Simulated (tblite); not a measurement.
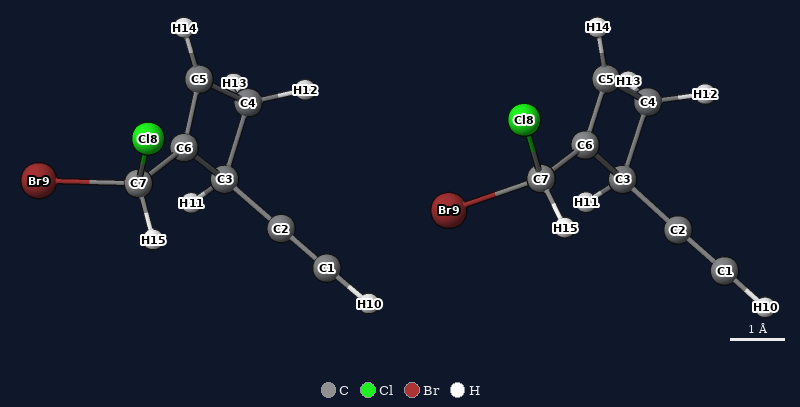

Two geometries of C₇H₆BrCl, drawn at one scale. One is the start of a relaxation, the other its converged end. The picture is a ball-and-stick view, seen at a tilt.

Level of theory: tblite 0.8.0, GFN2-xTB geometry optimisation, gas phase. 

Which of the two is the end point?

The right one is the relaxed one. The atom that moves furthest after the best rigid fit is Br9 (0.64 Å). By element the largest moves are Br 0.64 Å, Cl 0.61 Å, H 0.40 Å, C 0.18 Å. Some distances before and after: C6–C7 1.559 → 1.467 Å, C7–Br9 1.947 → 1.996 Å, C3–C4 1.534 → 1.561 Å, C1–H10 1.075 → 1.049 Å. Among the angles between lasting bonds that change: Br9–C7–H15 107.5° → 104.1°, C2–C3–C6 112.8° → 115.8°, H12–C4–H13 106.8° → 109.8°. Among other motions, torsion angles change about C6–C7 by about 25°. After 85 geometry steps the energy has fallen by 0.229 eV.

Cost: the GFN2-xTB geometry optimisation behind this (15 atoms in its input) took 0.74 s (wall time) on one thread of Arm Neoverse V1, with a peak memory of 0.18 GiB. The host was shared with other jobs.
